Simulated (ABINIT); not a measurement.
# Si2C (P-6m2) in ABINIT: notebook

Runs on Si2C. Level: PBE. Tasks: relaxation of cell and atoms, single point.

All numbers are computed with ABINIT 10.8.3 (patched build); they aren't measurements. Logs are shortened: lines on timing, memory, paths and dates and some standing lists are left out, and cuts for length are marked. The log counts tension as positive stress, the text compression.

### 1 The structure

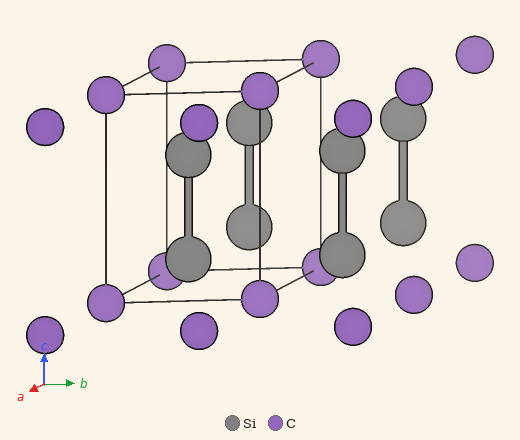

The structure, seen slightly off an axis (silicon grey, carbon purple).

The cell was built by a generator and needn't be a form met in nature.

### 2 Relaxation of cell and atoms, PBE

run.abi

```
pp_dirpath "./"
pseudos "Si.upf, C.upf"

acell 3*1.0 Angstrom
rprim
     3.3797266700     0.0000000000     0.0000000000
    -1.6898633400     2.9269291600     0.0000000000
     0.0000000000     0.0000000000     4.6533202500
ntypat 2
znucl 14 6
natom 3
typat 1 1 2
chkprim 0
chksymtnons 0
tolsym 1.0e-6
xred
            1/3            2/3   0.7503481200
            1/3            2/3   0.2496518800
            0.0            0.0            0.0

ecut 41.0
ecutsm 0.5

kptopt 1
ngkpt 7 7 4
nshiftk 1
shiftk 0.0 0.0 0.0

ixc 11

nband 10
occopt 3
tsmear 0.05 eV

nstep 80
tolvrs 1.0e-12

iomode 3
prteig 0
prtebands 0
prtwf 0
prtden 0

ionmov 2
optcell 2
ntime 50
tolmxf 2.0e-5
dilatmx 1.08
```

Potentials or basis: PseudoDojo NC SR PBE v0.4.1 standard.

Started as:

```bash
$ abinit run.abi > log 2>&1
```

run.abo:

```text
.Version 10.8.3 of ABINIT
 Symmetries : space group P-6 m 2 (#187); Bravais hP (primitive hexag.)
================================================================================
 Values of the parameters that define the memory need of the present run
     intxc =       0    ionmov =       2      iscf =       7    lmnmax =       6
     lnmax =       6     mgfft =      60  mpssoang =       3    mqgrid =    3001
     natom =       3  nloc_mem =       1    nspden =       1   nspinor =       1
    nsppol =       1      nsym =      12    n1xccc =    2501    ntypat =       2
    occopt =       3   xclevel =       2
       mpw =        4934          nfft =       96000          nkpt =          24
================================================================================
================================================================================

--------------------------------------------------------------------------------
------------- Echo of variables that govern the present computation ------------
--------------------------------------------------------------------------------
 -outvars: echo values of preprocessed input variables --------
            acell      1.8897261259E+00  1.8897261259E+00  1.8897261259E+00 Bohr
              amu      2.80855000E+01  1.20110000E+01
          chkprim           0
      chksymtnons           0
          dilatmx      1.08000000E+00
             ecut      4.10000000E+01 Hartree
           ecutsm      5.00000000E-01 Hartree
           ionmov           2
              ixc          11
         kptrlatt        7    0    0      0    7    0      0    0    4
          kptrlen      3.51740034E+01
            natom           3
            nband          10
            ngfft          40      40      60
             nkpt          24
            nstep          80
             nsym          12
            ntime          50
           ntypat           2
           occopt           3
          optcell           2
           prtden           0
        prtebands           0
           prteig           0
            prtwf           0
            rprim      3.3797266700E+00  0.0000000000E+00  0.0000000000E+00
                      -1.6898633400E+00  2.9269291600E+00  0.0000000000E+00
                       0.0000000000E+00  0.0000000000E+00  4.6533202500E+00
          spgroup         187
           tolmxf      2.00000000E-05
           tolsym      1.00000000E-06
           tolvrs      1.00000000E-12
           tsmear      1.83746611E-03 Hartree
            typat      1  1  2
           xangst     -3.3333333659E-09  1.9512861067E+00  3.4916101013E+00
                      -3.3333333659E-09  1.9512861067E+00  1.1617101487E+00
                       0.0000000000E+00  0.0000000000E+00  0.0000000000E+00
[... 1216 lines left out ...]
 reduced coordinates (array xred) for    3 atoms
       0.333333333333      0.666666666667      0.751586434220
       0.333333333333      0.666666666667      0.248413565780
       0.000000000000      0.000000000000      0.000000000000
 rms dE/dt=  1.1606E-06; max dE/dt=  2.4620E-06; dE/dt below (all hartree)
    1       0.000000000000     -0.000000000000     -0.000002462027
    2      -0.000000000000      0.000000000000      0.000002462027
    3       0.000000000000      0.000000000000      0.000000000000

 cartesian coordinates (angstrom) at end:
    1     -0.00000000284850     1.66747163705310     3.65612312102334
    2     -0.00000000284850     1.66747163705310     1.20841800766158
    3      0.00000000000000     0.00000000000000     0.00000000000000

 cartesian forces (hartree/bohr) at end:
    1      0.00000000000000     0.00000000000000     0.00000026782557
    2      0.00000000000000    -0.00000000000000    -0.00000026782557
    3     -0.00000000000000    -0.00000000000000    -0.00000000000000
 frms,max,avg= 1.2625419E-07 2.6782557E-07   0.000E+00  0.000E+00  0.000E+00 h/b

 cartesian forces (eV/Angstrom) at end:
    1      0.00000000000000     0.00000000000000     0.00001377214469
    2      0.00000000000000    -0.00000000000000    -0.00001377214469
    3     -0.00000000000000    -0.00000000000000    -0.00000000000000
 frms,max,avg= 6.4922513E-06 1.3772145E-05   0.000E+00  0.000E+00  0.000E+00 e/A
 length scales=  5.457804176286  5.457804188619  9.192650461429 bohr
              =  2.888145589702  2.888145596229  4.864541128685 angstroms
 Fermi (or HOMO) energy (hartree) =   0.31582   Average Vxc (hartree)=  -0.41448
 Eigenvalues (hartree) for nkpt=  24  k points:
 kpt#   1, nband= 10, wtk=  0.00510, kpt=  0.0000  0.0000  0.0000 (reduced coord)
  -0.32179   -0.06980   -0.02050    0.26473    0.26473    0.43875    0.48571    0.53363
   0.53363    0.56455
      occupation numbers for kpt#   1
   2.00000    2.00000    2.00000    2.00000    2.00000    0.00000    0.00000    0.00000
   0.00000    0.00000
 prteigrs : prtvol=0 or 1, do not print more k-points.

--- !EnergyTerms
iteration_state     : {dtset: 1, itime: 11, icycle: 1, }
comment             : Components of total free energy in Hartree
kinetic             :  7.28657820962805E+00
hartree             :  1.91260081702890E+00
xc                  : -5.29121142595011E+00
Ewald energy        : -1.46779655876374E+01
psp_core            :  1.16385768409976E+00
local_psp           : -5.67466704186883E+00
non_local_psp       :  8.81888661830709E-01
internal            : -1.43989186828689E+01
'-kT*entropy'       : -3.65779022949774E-04
total_energy        : -1.43992844618919E+01
total_energy_eV     : -3.91824491158293E+02
band_energy         :  6.51526376444181E-01
...

 rms coord change=  5.8375E-04   atom, delta coord (reduced):
     1        0.000000000000      0.000000000000      0.001238314220
     2        0.000000000000      0.000000000000     -0.001238314220
     3        0.000000000000      0.000000000000      0.000000000000

 Cartesian components of stress tensor (hartree/bohr^3)
  sigma(1 1)=  1.68939619E-09  sigma(3 2)=  0.00000000E+00
  sigma(2 2)=  1.66950196E-09  sigma(3 1)=  0.00000000E+00
  sigma(3 3)=  3.77924495E-09  sigma(2 1)=  8.38398369E-12

-Cartesian components of stress tensor (GPa)         [Pressure= -7.0004E-05 GPa]
- sigma(1 1)=  4.97037520E-05  sigma(3 2)=  0.00000000E+00
- sigma(2 2)=  4.91184435E-05  sigma(3 1)=  0.00000000E+00
- sigma(3 3)=  1.11189225E-04  sigma(2 1)=  2.46665316E-07

== END DATASET(S) ==============================================================
================================================================================

 -outvars: echo values of variables after computation  --------
            acell      5.4578041763E+00  5.4578041886E+00  9.1926504614E+00 Bohr
           etotal     -1.4399284462E+01
            fcart      2.1049893414E-27  8.5072131268E-27  2.6782557291E-07
                       8.4199573658E-27 -2.4306323065E-27 -2.6782557291E-07
                      -1.0524946707E-26 -6.0765808203E-27 -0.0000000000E+00
            rprim      1.0000000000E+00  0.0000000000E+00  0.0000000000E+00
                      -5.0000000035E-01  8.6602540358E-01  0.0000000000E+00
                       0.0000000000E+00  0.0000000000E+00  1.0000000000E+00
           strten      1.6893961933E-09  1.6695019603E-09  3.7792449517E-09
                       0.0000000000E+00  0.0000000000E+00  8.3839836872E-12
           xangst     -2.8484998623E-09  1.6674716371E+00  3.6561231210E+00
                      -2.8484998623E-09  1.6674716371E+00  1.2084180077E+00
                       5.9433804198E-26  3.4311238176E-26  0.0000000000E+00
             xred      3.3333333333E-01  6.6666666667E-01  7.5158643422E-01
                       3.3333333333E-01  6.6666666667E-01  2.4841356578E-01
                       2.7437469599E-26  1.3717869783E-26  0.0000000000E+00
 Calculation completed.
```

Wall time 5.6 min (1 thread of Arm Neoverse V1, shared host); peak memory 0.1 GiB.

What came out:

* Free energy: -391.8245 eV
* Relaxed volume: 11.71 Å³/atom
* Relaxed cell: a = 2.888 Å, b = 2.888 Å, c = 4.865 Å, α = 90.00°, β = 90.00°, γ = 120.00°
* Space group after relaxing (to 0.05 Å): P-6m2 (No. 187)
* Energy gained by relaxing: 490.0 meV/atom
* Ionic steps: 11
* Pressure after relaxing: 0.0 GPa
* Band gap on the k mesh: none (metal or under the smearing width)

Step by step:
| step | energy change (eV) | largest force (eV/Å) | pressure (GPa) | volume (Å³) |
| --- | --- | --- | --- | --- |
| 1 | 0.0000 | 0.5591 | -12.52 | 46.03 |
| 2 | -0.3569 | 0.3913 | -12.71 | 44.27 |
| 3 | -0.3881 | 1.0104 | 31.60 | 29.18 |
| 4 | -1.3908 | 0.9529 | -7.94 | 37.11 |
| 5 | -1.4462 | 0.8132 | -3.69 | 35.75 |
| 6 | -1.4690 | 0.0607 | 0.90 | 34.89 |
| 7 | -1.4695 | 0.0415 | 0.20 | 35.03 |
| 8 | -1.4696 | 0.0412 | 0.15 | 35.05 |
| 9 | -1.4699 | 0.0065 | -0.02 | 35.14 |
| 10 | -1.4699 | 0.0008 | 0.00 | 35.14 |
| 11 | -1.4699 | 0.0000 | 0.00 | 35.14 |

Final structure:
```cif
data_structure
_symmetry_space_group_name_H-M 'P 1'
_symmetry_Int_Tables_number 1
_cell_length_a 2.8881
_cell_length_b 2.8881
_cell_length_c 4.8645
_cell_angle_alpha 90.000
_cell_angle_beta 90.000
_cell_angle_gamma 120.000
_cell_volume 35.14
loop_
_atom_site_label
_atom_site_type_symbol
_atom_site_fract_x
_atom_site_fract_y
_atom_site_fract_z
_atom_site_occupancy
Si1 Si 0.33333 0.66667 0.75159 1
Si2 Si 0.33333 0.66667 0.24841 1
C1 C 0.00000 0.00000 0.00000 1
```

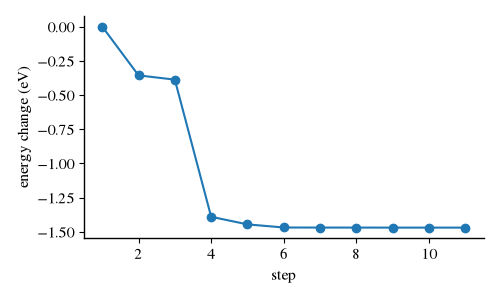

Energy along the run.

Caveat: the volume moved by over 15 %.

### 3 Single point, PBE (cell relaxed)

run.abi

```
pp_dirpath "./"
pseudos "Si.upf, C.upf"

acell 3*1.0
rprim
     5.4578041731     0.0000000000     0.0000000000
    -2.7289020960     4.7265970803     0.0000000000
     0.0000000000     0.0000000000     9.1926504577
ntypat 2
znucl 14 6
natom 3
typat 1 1 2
xred
     0.3333333300     0.6666666700     0.7515864300
     0.3333333300     0.6666666700     0.2484135700
     0.0000000000     0.0000000000     0.0000000000
chkprim 0
chksymtnons 0
tolsym 1.0e-6

ecut 1115.666836 eV

kptopt 1
ngkpt 7 7 4
nshiftk 1
shiftk 0.0 0.0 0.0

ixc 11

nband 10
occopt 3
tsmear 0.05 eV

nstep 100
tolvrs 1.0e-10

iomode 3
prtwf 0
prteig 0
prtebands 0
enunit 1
prtden 1
prtvha 1
prtvclmb 1
prtpot 1
prtelf 1
```

Potentials or basis: PseudoDojo NC SR PBE v0.4.1 standard.

Started as:

```bash
$ abinit run.abi > log 2>&1
```

run.abo:

```text
.Version 10.8.3 of ABINIT
 Symmetries : space group P-6 m 2 (#187); Bravais hP (primitive hexag.)
================================================================================
 Values of the parameters that define the memory need of the present run
     intxc =       0    ionmov =       0      iscf =       7    lmnmax =       6
     lnmax =       6     mgfft =      54  mpssoang =       3    mqgrid =    3001
     natom =       3  nloc_mem =       1    nspden =       1   nspinor =       1
    nsppol =       1      nsym =      12    n1xccc =    2501    ntypat =       2
    occopt =       3   xclevel =       2
       mpw =        2994          nfft =       55296          nkpt =          24
================================================================================
================================================================================

--------------------------------------------------------------------------------
------------- Echo of variables that govern the present computation ------------
[... 227 lines left out ...]

== END DATASET(S) ==============================================================
================================================================================

 -outvars: echo values of variables after computation  --------
            acell      1.0000000000E+00  1.0000000000E+00  1.0000000000E+00 Bohr
           etotal     -1.4399287424E+01
            fcart     -1.6839914741E-26 -9.7225293067E-27  2.0361380615E-07
                      -1.6839914741E-26 -9.7225293067E-27 -2.0361380615E-07
                       3.3679829483E-26  1.9445058613E-26 -0.0000000000E+00
            rprim      5.4578041731E+00  0.0000000000E+00  0.0000000000E+00
                      -2.7289020960E+00  4.7265970803E+00  0.0000000000E+00
                       0.0000000000E+00  0.0000000000E+00  9.1926504577E+00
           strten      1.3873281762E-06  1.3872917931E-06  1.3483635317E-06
                       0.0000000000E+00  0.0000000000E+00  9.8151868072E-12
           xangst     -3.3338162074E-09  1.6674716389E+00  3.6561230990E+00
                      -3.3338162074E-09  1.6674716389E+00  1.2084180277E+00
                       0.0000000000E+00  0.0000000000E+00  0.0000000000E+00
             xred      3.3333333333E-01  6.6666666667E-01  7.5158643000E-01
                       3.3333333333E-01  6.6666666667E-01  2.4841357000E-01
                       0.0000000000E+00  0.0000000000E+00  0.0000000000E+00
 Calculation completed.
```

Wall time 19 s (1 thread of Arm Neoverse V1, shared host); peak memory 0.07 GiB.

Results:

| Quantity | Value |
| --- | --- |
| Free energy | -391.8246 eV |
| Pressure | 0.0 GPa |
| Band gap on the k mesh | none (metal or under the smearing width) |
| Valence electrons inside the program's atomic spheres | Si 1.75; C 4.05 |

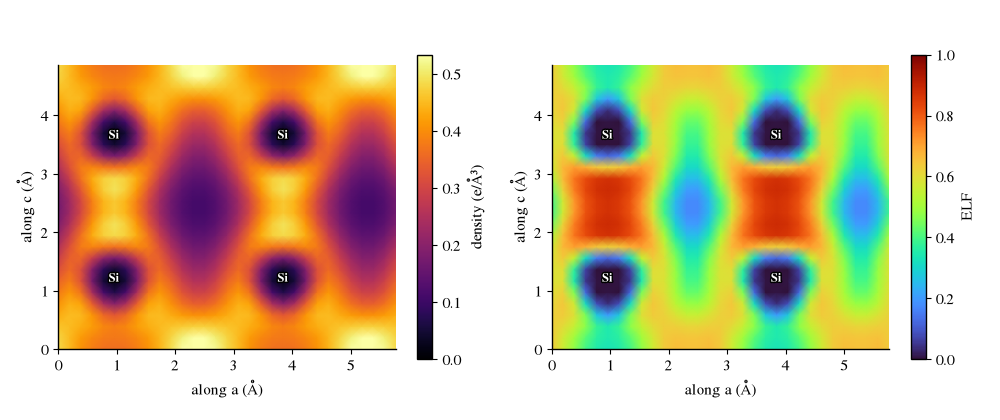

Density (left) and ELF (right) in the ac plane at y = 0.667 (fractional), which holds Si. Only atoms in the plane are labelled. Both are smooth PAW fields of the valence electrons: close to the nuclei they are not physical.

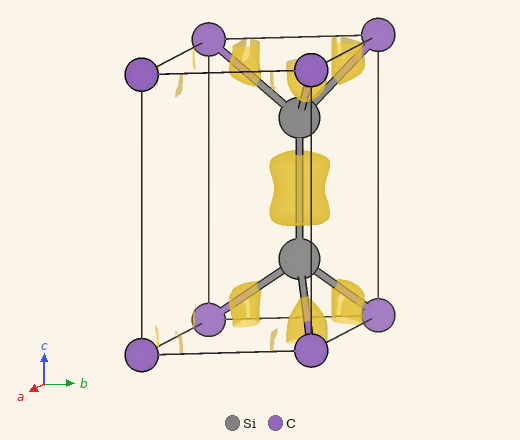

Surface of ELF = 0.79, just under the lower of the main maxima, in one cell; it is cut at the cell's faces.

ELF peaks at 0.88 on the Si–Si line, 0.9 Å from Si; 0.85 on the C–Si line, 0.7 Å from C.
